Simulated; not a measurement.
## Dielectric function and optical constants of Cs2PdO2 (model structure)

Aim: the dielectric function of Cs2PdO2 (model structure), and the optical constants that follow from it. The structure is a model built here, which may or may not match a known phase. It was built so: All Ni replaced by Pd and Rb replaced by Cs in the I4/mmm structure of Rb2NiO2.

Calculated with an electronic-structure code; DFT, PBE, plane-wave PAW, default files, scalar-relativistic, independent-particle optical response without local fields.

### Step 1. Starting point

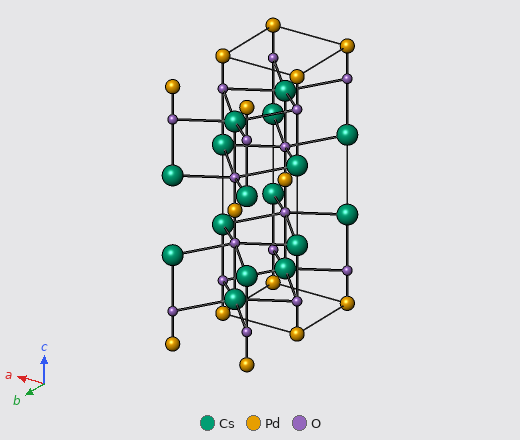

Start, viewed from a free direction; caesium teal, palladium orange, oxygen purple. 1×2×1 cells are drawn. This picture shows the conventional cell, with its axes. Some periodic images of atoms are drawn too.

### Step 2. Relaxation

The structure was built or cut out here, so it is relaxed before any spectrum is computed.

This step: DFT, PBE, plane-wave PAW, default files, scalar-relativistic, relaxation.

input.yaml

```yaml
crystal:
  lattice:
    - [-2.25269267, 2.25269267, 7.10847284]
    - [2.25269267, -2.25269267, 7.10847284]
    - [2.25269267, 2.25269267, -7.10847284]
  atoms:
    - { symbol: Cs, position: [0.6549, 0.6549, 0.0] }
    - { symbol: Cs, position: [0.3451, 0.3451, 0.0] }
    - { symbol: Pd, position: [0.0, 0.0, 0.0] }
    - { symbol: O, position: [0.8727, 0.8727, 0.0] }
    - { symbol: O, position: [0.1273, 0.1273, 0.0] }
kpoints:
  mp_grid: { grid: [7, 7, 7] }
scf:
  occupations: { method: fermi_dirac, width: 0.05 }
hamiltonian:
  xc: pbe
  pseudopotentials: { kind: paw }
output:
  forces: true
  stress: true
relax:
  f_tol: 0.02
  max_steps: 50
  cell: {}
```

The run is started by

```
dft run input.yaml --threads 2 --pin off --max-ram 5120MiB --backend cpu --events-out ev --progress --plain --runs-dir out
```

Numbers of over 12 decimals in the logs are rounded to 6 here.

The log of the run:

```text
basis.fft_grid_basis auto: the FFT boxes are laid along the combinations [[1, 0, 1], [0, 1, 1], [0, 0, 1]] of the cell's own vectors, 4.505, 4.505 and 7.790 Å long. The dense box has 32×32×54 points. Along the cell's own vectors, as sized, it would have 54×54×54, 2.85 times as many. Of the 16 symmetry operations that the crystal satisfies within crystal.symmetry.tolerance (time reversal apart; of a slab, those that k [...]
Engine: dft, x86_64-unknown-linux-gnu
Pseudopotentials: kind: paw
Pseudopotential: Cs, paw, valence charge 9, recommended cutoff 420 eV (normal), Cs.paw
Pseudopotential: Pd, paw, valence charge 18, recommended cutoff 420 eV (normal), Pd.paw
Pseudopotential: O, paw, valence charge 6, recommended cutoff 420 eV (normal), O.paw
Functional definition: PBE
  parameter kappa = 0.804
  parameter beta = 0.066725
  exchange = pbe_x(kappa = kappa, mu = beta*pi^2/3)
  correlation = pbe_c(beta = beta)
Crystal: 5 atoms, lattice volume = 144.291 Å³
Basis set: ecut = 420 eV, 2815 PW (Γ), FFT grids on a1+a3, a2+a3, a3, exchange–correlation on 64×64×108 points (8 copies of the dense FFT grid, shifted against one another)
Bands: 29, of which v1, the nominal top of the filled ones, is band 24 counted from 1 (23 counted from 0)
Symmetry: 16 space group operations
Space group: I4/mmm (ITA 139), of the structure as read, at distance tolerance 5.2e-5 Å
k-points: 40 of 343
Non-local potential: Cs, projectors of the file, l = 0: 3, l = 1: 2, l = 2: 2, l = 3: 2
Non-local potential: Pd, projectors of the file, l = 0: 2, l = 1: 2, l = 2: 2, l = 3: 1
Non-local potential: O, projectors of the file, l = 0: 2, l = 1: 2, l = 2: 1
PAW form: soft (Blöchl's): semilocal exchange-correlation on the pseudo side does not see the compensation charge
PAW one-centre angular grid: Cs, 194 points (default); XC on 64 Gauss nodes
PAW one-centre angular grid: Pd, 590 points (default); XC on 64 Gauss nodes
PAW one-centre angular grid: O, 110 points (default); XC on 64 Gauss nodes
Initial density: superposition of atomic densities (neutral atoms: chi_scale 0, normalization atom), corrected by the library's trained network
Initial wavefunctions: pseudopotential atomic-orbital guess
Functional: x = pbe(κ = 0.804, μ = 0.219515), c = pbe(β = 0.066725)
SCF iter   1: F=—  HF=-19448.321521 eV  |F-HF|=—  |Δ(HF+E_count)|=         —  Δρ=7.92e-3  dr2=7.89e-2  ethr=1.77e-3  ⟨swp⟩=6.8  Hψ=5552  notcnv=0
preconditioner: auto → LDOS  [metal: Δε(μ)=0.010 eV  Ē_g=9.480 eV  σ=0.050 eV  W_gap=0.05  n_scr=32 (ndim 8)  ℏωp=18.5 eV  f_vac=0.052  D(μ)=12.83/eV (n_scr^D=148)  β→1.0]
SCF iter   2: F=—  HF=-19448.317925 eV  |F-HF|=—  |Δ(HF+E_count)|=   3.60e-3  Δρ=6.04e-3  dr2=6.81e-2  ethr=1.64e-4  ⟨swp⟩=2.1  Hψ=2118  notcnv=0
SCF iter   3: F=—  HF=-19448.315587 eV  |F-HF|=—  |Δ(HF+E_count)|=   2.34e-3  Δρ=5.04e-3  dr2=5.11e-2  ethr=1.42e-4  ⟨swp⟩=1.4  Hψ=1175  notcnv=0
SCF iter   4: F=—  HF=-19448.314770 eV  |F-HF|=—  |Δ(HF+E_count)|=   8.17e-4  Δρ=4.27e-3  dr2=3.22e-2  ethr=1.06e-4  ⟨swp⟩=1.6  Hψ=1191  notcnv=0
SCF iter   5: F=—  HF=-19448.311413 eV  |F-HF|=—  |Δ(HF+E_count)|=   3.36e-3  Δρ=1.37e-3  dr2=5.26e-3  ethr=6.70e-5  ⟨swp⟩=2.7  Hψ=1859  notcnv=0
SCF iter   6: F=—  HF=-19448.311011 eV  |F-HF|=—  |Δ(HF+E_count)|=   4.02e-4  Δρ=6.95e-4  dr2=1.07e-3  ethr=1.10e-5  ⟨swp⟩=2.0  Hψ=1383  notcnv=0
SCF iter   7: F=—  HF=-19448.310919 eV  |F-HF|=—  |Δ(HF+E_count)|=   9.24e-5  Δρ=2.42e-4  dr2=1.37e-4  ethr=2.22e-6  ⟨swp⟩=2.1  Hψ=1563  notcnv=0
SCF iter   8: F=—  HF=-19448.310910 eV  |F-HF|=—  |Δ(HF+E_count)|=   8.72e-6  Δρ=5.85e-5  dr2=5.14e-6  ethr=2.85e-7  ⟨swp⟩=2.4  Hψ=1946  notcnv=0
SCF iter   9: F=—  HF=-19448.310890 eV  |F-HF|=—  |Δ(HF+E_count)|=   1.94e-5  Δρ=1.07e-5  dr2=9.50e-8  ethr=2.08e-10  ⟨swp⟩=3.8  Hψ=5493  notcnv=0
SCF iter  10: F=-19448.310891 eV  HF=-19448.310891 eV  |F-HF|=1.16e-9  |Δ(HF+E_count)|=   1.42e-7  Δρ=1.93e-6  dr2=4.71e-9  ethr=1.98e-10  ⟨swp⟩=2.5  Hψ=4188  notcnv=0
SCF 1 converged in 10 iterations: F = -19448.310891 eV  dr2 = 4.71e-9
  greatest PAW one-centre occupation: 0.999 electrons in one spin orbital (limit 2), on the Pd atom at site 2 (counted from 0), in its partial waves of l = 0
relax step   1: F+E_penalty+E_count = -19448.31089063 eV  Δ(F+E_penalty+E_count) = +0.000e0 eV  max|allowed force component| = 1.569e0 eV/Å  Δτ_max = 0.0000 Å  P = +1.654 GPa  Ω = 144.291 Å³  (10 SCF iters, dr2 threshold 1.00e-7 eV, accepted)
Crystal: 5 atoms, lattice volume = 142.909 Å³
Basis set: ecut = 420 eV, 2799 PW (Γ), FFT grids on a1+a3, a2+a3, a3, exchange–correlation on 64×64×108 points (8 copies of the dense FFT grid, shifted against one another)
Initial density: handed on by an earlier stage of this run
Initial wavefunctions: those handed on with the density
iter 1 solved again at ethr=1.81e-3 eV; its pass at ethr=3.10e-3 eV (dr2=8.68e-1 eV) is discarded
SCF iter   1: F=—  HF=-19448.569922 eV  |F-HF|=—  |Δ(HF+E_count)|=         —  Δρ=1.68e-2  dr2=9.10e-1  ethr=1.81e-3  ⟨swp⟩=1.0  Hψ=6156  notcnv=0
preconditioner: auto → LDOS  [metal: Δε(μ)=0.047 eV  Ē_g=9.483 eV  σ=0.050 eV  W_gap=0.22  n_scr=32 (ndim 8)  ℏωp=18.6 eV  f_vac=0.063  D(μ)=13.77/eV (n_scr^D=164)  β→1.0]
SCF iter   2: F=—  HF=-19448.503056 eV  |F-HF|=—  |Δ(HF+E_count)|=   6.69e-2  Δρ=1.82e-2  dr2=6.41e-1  ethr=1.81e-3  ⟨swp⟩=3.2  Hψ=2390  notcnv=0
SCF iter   3: F=—  HF=-19448.417645 eV  |F-HF|=—  |Δ(HF+E_count)|=   8.54e-2  Δρ=1.26e-2  dr2=3.44e-1  ethr=1.34e-3  ⟨swp⟩=3.0  Hψ=2300  notcnv=0
SCF iter   4: F=—  HF=-19448.405117 eV  |F-HF|=—  |Δ(HF+E_count)|=   1.25e-2  Δρ=1.09e-2  dr2=2.40e-1  ethr=7.17e-4  ⟨swp⟩=1.0  Hψ=1160  notcnv=0
SCF iter   5: F=—  HF=-19448.381106 eV  |F-HF|=—  |Δ(HF+E_count)|=   2.40e-2  Δρ=3.61e-3  dr2=2.38e-2  ethr=4.99e-4  ⟨swp⟩=2.0  Hψ=1492  notcnv=0
SCF iter   6: F=—  HF=-19448.381742 eV  |F-HF|=—  |Δ(HF+E_count)|=   6.35e-4  Δρ=9.17e-4  dr2=1.41e-3  ethr=4.97e-5  ⟨swp⟩=2.1  Hψ=1709  notcnv=0
SCF iter   7: F=—  HF=-19448.381909 eV  |F-HF|=—  |Δ(HF+E_count)|=   1.67e-4  Δρ=3.19e-4  dr2=1.83e-4  ethr=2.93e-6  ⟨swp⟩=2.0  Hψ=2007  notcnv=0
SCF iter   8: F=—  HF=-19448.382048 eV  |F-HF|=—  |Δ(HF+E_count)|=   1.39e-4  Δρ=1.37e-4  dr2=3.13e-5  ethr=3.82e-7  ⟨swp⟩=2.0  Hψ=1848  notcnv=0
SCF iter   9: F=—  HF=-19448.382048 eV  |F-HF|=—  |Δ(HF+E_count)|=   5.34e-8  Δρ=4.81e-5  dr2=3.57e-6  ethr=6.53e-8  ⟨swp⟩=2.0  Hψ=1780  notcnv=0
SCF iter  10: F=-19448.382048 eV  HF=-19448.382048 eV  |F-HF|=7.40e-8  |Δ(HF+E_count)|=   7.49e-8  Δρ=1.16e-5  dr2=1.72e-7  ethr=1.04e-9  ⟨swp⟩=3.0  Hψ=5122  notcnv=0
SCF 2 converged in 10 iterations: F = -19448.382048 eV  dr2 = 1.72e-7
[...]
SCF iter   1: F=—  HF=-19448.446389 eV  |F-HF|=—  |Δ(HF+E_count)|=         —  Δρ=4.88e-3  dr2=1.24e-1  ethr=2.58e-4  ⟨swp⟩=1.4  Hψ=5880  notcnv=0
preconditioner: auto → LDOS  [metal: Δε(μ)=0.002 eV  Ē_g=9.416 eV  σ=0.050 eV  W_gap=0.01  n_scr=32 (ndim 8)  ℏωp=18.7 eV  f_vac=0.052  D(μ)=14.67/eV (n_scr^D=180)  β→1.0]
SCF iter   2: F=—  HF=-19448.435162 eV  |F-HF|=—  |Δ(HF+E_count)|=   1.12e-2  Δρ=6.61e-3  dr2=9.09e-2  ethr=2.58e-4  ⟨swp⟩=3.0  Hψ=2160  notcnv=0
SCF iter   3: F=—  HF=-19448.419367 eV  |F-HF|=—  |Δ(HF+E_count)|=   1.58e-2  Δρ=3.78e-3  dr2=3.48e-2  ethr=1.89e-4  ⟨swp⟩=3.0  Hψ=2096  notcnv=0
SCF iter   4: F=—  HF=-19448.417881 eV  |F-HF|=—  |Δ(HF+E_count)|=   1.49e-3  Δρ=3.41e-3  dr2=2.44e-2  ethr=7.26e-5  ⟨swp⟩=1.0  Hψ=1256  notcnv=0
SCF iter   5: F=—  HF=-19448.416040 eV  |F-HF|=—  |Δ(HF+E_count)|=   1.84e-3  Δρ=1.86e-3  dr2=5.95e-3  ethr=5.08e-5  ⟨swp⟩=1.2  Hψ=1266  notcnv=0
SCF iter   6: F=—  HF=-19448.415799 eV  |F-HF|=—  |Δ(HF+E_count)|=   2.41e-4  Δρ=1.13e-3  dr2=2.11e-3  ethr=1.24e-5  ⟨swp⟩=1.0  Hψ=1305  notcnv=0
SCF iter   7: F=—  HF=-19448.415590 eV  |F-HF|=—  |Δ(HF+E_count)|=   2.09e-4  Δρ=2.87e-4  dr2=1.34e-4  ethr=4.39e-6  ⟨swp⟩=2.7  Hψ=1858  notcnv=0
SCF iter   8: F=—  HF=-19448.415727 eV  |F-HF|=—  |Δ(HF+E_count)|=   1.37e-4  Δρ=6.81e-5  dr2=5.62e-6  ethr=2.80e-7  ⟨swp⟩=2.1  Hψ=1805  notcnv=0
SCF iter   9: F=-19448.415728 eV  HF=-19448.415728 eV  |F-HF|=1.36e-8  |Δ(HF+E_count)|=   1.18e-6  Δρ=1.21e-5  dr2=1.37e-7  ethr=1.04e-9  ⟨swp⟩=3.1  Hψ=5052  notcnv=0
SCF 3 converged in 9 iterations: F = -19448.415728 eV  dr2 = 1.37e-7
relax step   3: F+E_penalty+E_count = -19448.41572804 eV  Δ(F+E_penalty+E_count) = -3.368e-2 eV  max|allowed force component| = 1.739e-1 eV/Å  Δτ_max = 0.0960 Å  P = +0.336 GPa  Ω = 142.645 Å³  energy of the carried Pulay correction = +1.854e-3 eV  (9 SCF iters, dr2 threshold 5.00e-7 eV, accepted)
[...]
relax step   4: F+E_penalty+E_count = -19448.41754053 eV  Δ(F+E_penalty+E_count) = -1.812e-3 eV  max|allowed force component| = 2.697e-2 eV/Å  Δτ_max = 0.0099 Å  P = +0.083 GPa  Ω = 142.919 Å³  energy of the carried Pulay correction = +1.544e-3 eV  (8 SCF iters, dr2 threshold 5.00e-7 eV, accepted)
[...]
relax step   5: F+E_penalty+E_count = -19448.41763506 eV  Δ(F+E_penalty+E_count) = -9.453e-5 eV  max|allowed force component| = 1.443e-2 eV/Å  Δτ_max = 0.0029 Å  P = -0.018 GPa  Ω = 143.138 Å³  energy of the carried Pulay correction = +1.296e-3 eV  (8 SCF iters, dr2 threshold 1.95e-7 eV, accepted)
[...]
relax step   6: F+E_penalty+E_count = -19448.41771853 eV  Δ(F+E_penalty+E_count) = -8.347e-5 eV  max|allowed force component| = 1.416e-2 eV/Å  Δτ_max = 0.0032 Å  P = -0.033 GPa  Ω = 143.163 Å³  energy of the carried Pulay correction = +1.268e-3 eV  (10 SCF iters, accepted)
Basis set: ecut = 420 eV, 2791 PW (Γ), FFT grids on a1+a3, a2+a3, a3, exchange–correlation on 60×60×108 points (8 copies of the dense FFT grid, shifted against one another)
Initial wavefunctions: pseudopotential atomic-orbital guess (no wavefunctions were taken with the density)
iter 1 solved again at ethr=1.72e-7 eV; its pass at ethr=3.10e-3 eV (dr2=8.27e-5 eV) is discarded
SCF iter   1: F=—  HF=-19448.416487 eV  |F-HF|=—  |Δ(HF+E_count)|=         —  Δρ=3.71e-5  dr2=3.35e-7  ethr=1.72e-7  ⟨swp⟩=3.8  Hψ=8388  notcnv=0
preconditioner: auto → LDOS  [metal: Δε(μ)=0.002 eV  Ē_g=9.405 eV  σ=0.050 eV  W_gap=0.01  n_scr=32 (ndim 8)  ℏωp=18.6 eV  f_vac=0.051  D(μ)=14.09/eV (n_scr^D=172)  β→1.0]
SCF iter   2: F=—  HF=-19448.416548 eV  |F-HF|=—  |Δ(HF+E_count)|=   6.17e-5  Δρ=1.52e-5  dr2=1.81e-7  ethr=6.97e-10  ⟨swp⟩=2.9  Hψ=2294  notcnv=0
SCF iter   3: F=—  HF=-19448.416548 eV  |F-HF|=—  |Δ(HF+E_count)|=   3.01e-8  Δρ=4.08e-6  dr2=2.00e-8  ethr=3.78e-10  ⟨swp⟩=2.0  Hψ=1863  notcnv=0
SCF iter   4: F=—  HF=-19448.416548 eV  |F-HF|=—  |Δ(HF+E_count)|=   1.46e-9  Δρ=2.69e-6  dr2=1.30e-8  ethr=4.17e-11  ⟨swp⟩=2.3  Hψ=1826  notcnv=0
SCF iter   5: F=—  HF=-19448.416548 eV  |F-HF|=—  |Δ(HF+E_count)|=  8.51e-10  Δρ=2.12e-6  dr2=8.01e-9  ethr=2.72e-11  ⟨swp⟩=2.5  Hψ=1867  notcnv=0
SCF iter   6: F=—  HF=-19448.416548 eV  |F-HF|=—  |Δ(HF+E_count)|=  2.18e-10  Δρ=1.50e-6  dr2=4.78e-9  ethr=1.67e-11  ⟨swp⟩=1.0  Hψ=1160  notcnv=0
SCF iter   7: F=—  HF=-19448.416548 eV  |F-HF|=—  |Δ(HF+E_count)|=  1.38e-10  Δρ=1.07e-6  dr2=2.62e-9  ethr=9.97e-12  ⟨swp⟩=1.0  Hψ=1160  notcnv=0
SCF iter   8: F=—  HF=-19448.416548 eV  |F-HF|=—  |Δ(HF+E_count)|=  2.00e-10  Δρ=5.34e-7  dr2=6.15e-10  ethr=5.46e-12  ⟨swp⟩=1.0  Hψ=1160  notcnv=0
SCF iter   9: F=-19448.416548 eV  HF=-19448.416548 eV  |F-HF|=1.09e-11  |Δ(HF+E_count)|=  6.18e-11  Δρ=7.76e-8  dr2=6.04e-12  ethr=1.00e-12  ⟨swp⟩=3.0  Hψ=4865  notcnv=0
SCF 7 converged in 9 iterations: F = -19448.416548 eV  dr2 = 6.04e-12
relax step   7: F+E_penalty+E_count = -19448.41654823 eV  Δ(F+E_penalty+E_count) = +1.170e-3 eV  max|allowed force component| = 1.426e-2 eV/Å  Δτ_max = 0.0000 Å  P = -0.045 GPa  Ω = 143.163 Å³  stress off target by 4.91e-2 GPa  SCF on the basis re-selected at this cell (its energy is not comparable with the rows above)  (9 SCF iters)
basis re-selected at this cell: Δ(F+E_penalty+E_count) = +1.170e-3 eV, ΔP = -0.011 GPa vs the last step (what re-selecting the basis moved, of the pressure what is left beyond the Pulay correction that the steps carried, after the strain that the cell walked since its last selection, with what the two solves' SCF thresholds leave and, on support functions, any second-order correction that the steps lacked; it is no measure of the basis error at this ecutwfc). The dense FFT grid was sized anew with the basis: this SCF ran on 30×30×54 points, the steps before it on 32×32×54, so part of this shift can come from that change (see relax.cell in the input reference). [rest of the remark cut]
SCF converged after 9 iterations
Free energy (F): -19448.416548 eV
Harris-Foulkes:  -19448.416548 eV  (|F-HF|=1.09e-11)
Internal energy: -19448.309860 eV  (E = F + TS)
E sigma→0 (E₀):  -19448.363204 eV
Entropy (-TS):   -0.106688 eV (-21.338 meV/atom)
Fermi energy:    5.766655 eV
--- Per-component energies (eV) ---
  E_band       = -489.933680
  E_kinetic    = 1141.499468
  E_local      = -5128.545640  (includes V_loc(G=0)·N_el)
  E_nonlocal   = 372.504518
  E_hartree    = 2106.943097
  E_xc         = -663.534714
  E_vxc        = -650.727017  (∫ρ·V_xc dr)
  E_paw        = -14196.840916  (= ΣΔE_a)
  E_vpaw       = -438.556183  (= ΣTr[D̂ρ^β])
  E_aug_tail   = 0.004909  (compensation charges beyond the density's cutoff)
  E_ewald      = -3080.340581
  E_smearing   = -0.106688  (= −TS)
  E_closure    = -0.000000  (closes the sum)
  Σ components = -19448.416548   (vs F -19448.416548, Δ=0.00e0)
--- Forces (eV/Å), atoms counted from 1 ---
  atom   1  Cs    -0.00000000     0.00000000    -0.00114633
  atom   2  Cs     0.00000000     0.00000000     0.00114633
  atom   3  Pd     0.00000000     0.00000000     0.00000000
  atom   4  O      0.00000000    -0.00000000     0.01426163
  atom   5  O      0.00000000    -0.00000000    -0.01426163
  max |Σ_I F_I| component: 3.47e-18 eV/Å
--- Stress (GPa, compression-positive) ---
       -0.049148      -0.000000       0.000000
       -0.000000      -0.049148       0.000000
        0.000000       0.000000      -0.035561
  P = ⅓ Tr σ = -0.0446 GPa (-0.446 kbar)
--- Relaxed structure (6 steps of the walk, 6 accepted, 1 SCFs on fresh bases) ---
  F+E_penalty+E_count = -19448.41654823 eV   max|allowed force component| = 1.426e-2 eV/Å   (the final SCF, on the basis selected at the relaxed cell)
  cell:  # Å, volume = 143.1633 Å³
    - [-2.243500, 2.243500, 7.110821]
    - [2.243500, -2.243500, 7.110821]
    - [2.243500, 2.243500, -7.110821]
  atoms:
    - { symbol: Cs, position: [0.648629, 0.648629, 0] }
    - { symbol: Cs, position: [0.351371, 0.351371, 0] }
    - { symbol: Pd, position: [0, 0, 0] }
    - { symbol: O, position: [0.868780, 0.868780, 0] }
    - { symbol: O, position: [0.131220, 0.131220, 0] }
```

Run time: 43 s. Hardware: 2 threads of Intel Xeon Platinum 8259CL at 2.50GHz (Skylake/Cascade Lake), shared host; peak memory 0.55 GiB; 83 s of CPU time.

Step by step:

```csv
step,energy less that of the first step (eV),largest force component (eV/Å),pressure (GPa),volume (Å³)
1,0.0000,1.5693,1.65,144.29
2,-0.0712,0.4363,0.78,142.91
3,-0.1048,0.1739,0.34,142.65
4,-0.1066,0.0270,0.08,142.92
5,-0.1067,0.0144,-0.02,143.14
6,-0.1068,0.0142,-0.03,143.16
7*,-0.1057,0.0143,-0.04,143.16
```

Relaxation steps marked * repeat the geometry before them on a plane-wave basis chosen anew for their cell, so energy and pressure can jump there.

The run keeps the 16 symmetry operations that it works with, so distortions that break them were not tested.

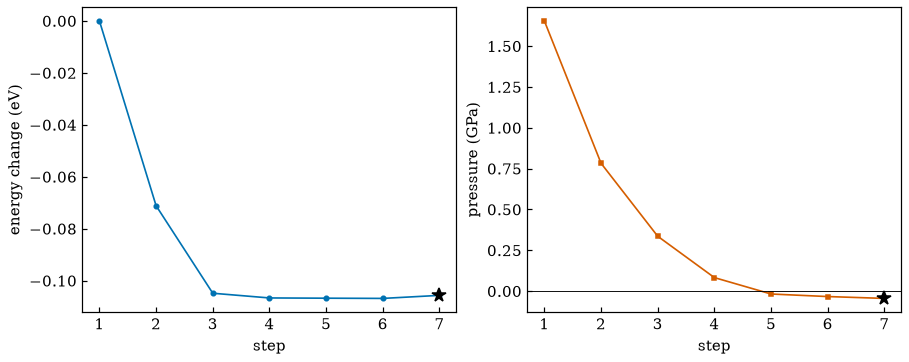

Energy and pressure along the relaxation. Stars mark steps on a basis chosen anew.

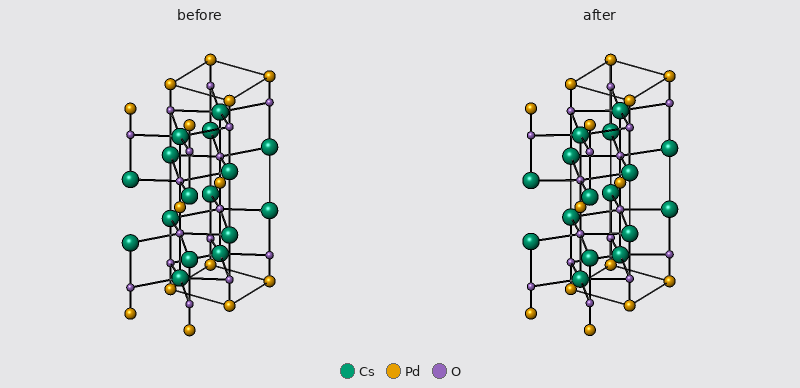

Before and after, at one scale.

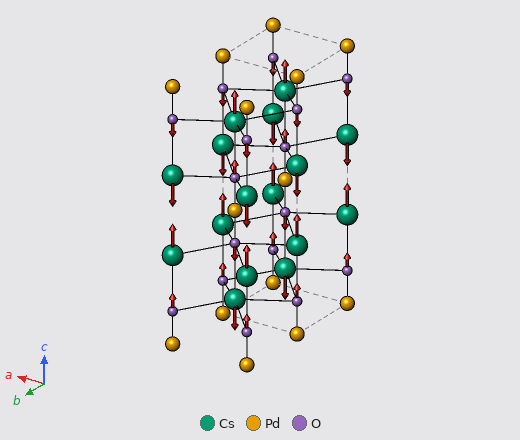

Displacements in the relaxation, exaggerated, measured against the changing cell; the longest in the cell stands for 0.09 Å. 1×2×1 conventional cells are drawn. Some periodic images of atoms are drawn too.

```csv
"conventional cell, symmetrised",before,after,change
a (Å),4.505,4.487,-0.4 %
b (Å),4.505,4.487,-0.4 %
c (Å),14.217,14.222,+0.0 %
volume (Å³/atom),28.86,28.63,-0.8 %
```

The atoms that moved most (Å, as changes of fractional coordinates times the final cell):

```csv
atom,dx,dy,dz,length
Cs1,0.000,0.000,-0.089,0.089
Cs2,0.000,0.000,0.089,0.089
O4,0.000,0.000,-0.056,0.056
O5,0.000,0.000,0.056,0.056
```

Final coordinates:

```cif
data_structure
_symmetry_space_group_name_H-M 'P 1'
_symmetry_Int_Tables_number 1
_cell_length_a 7.7866
_cell_length_b 7.7866
_cell_length_c 7.7866
_cell_angle_alpha 146.509
_cell_angle_beta 146.509
_cell_angle_gamma 48.092
_cell_volume 143.16
loop_
_atom_site_label
_atom_site_type_symbol
_atom_site_fract_x
_atom_site_fract_y
_atom_site_fract_z
_atom_site_occupancy
Cs1 Cs 0.64863 0.64863 0.00000 1
Cs2 Cs 0.35137 0.35137 0.00000 1
Pd3 Pd 0.00000 0.00000 0.00000 1
O4 O 0.86878 0.86878 0.00000 1
O5 O 0.13122 0.13122 0.00000 1
```

The relaxation ends with a largest force component of 0.014 eV/Å and a pressure of -0.04 GPa.

(Continued in part 2 of 2.)

[Logs are printed without paths, hosts, clocks, repeated set-up lines and the standing remarks that a program may print on its own settings, such as how far it seeks lower states.]

[Hosts, paths, dates, database ids (printed as entryN), source tags and the programs' standing remarks are cut or masked in the printed files.]
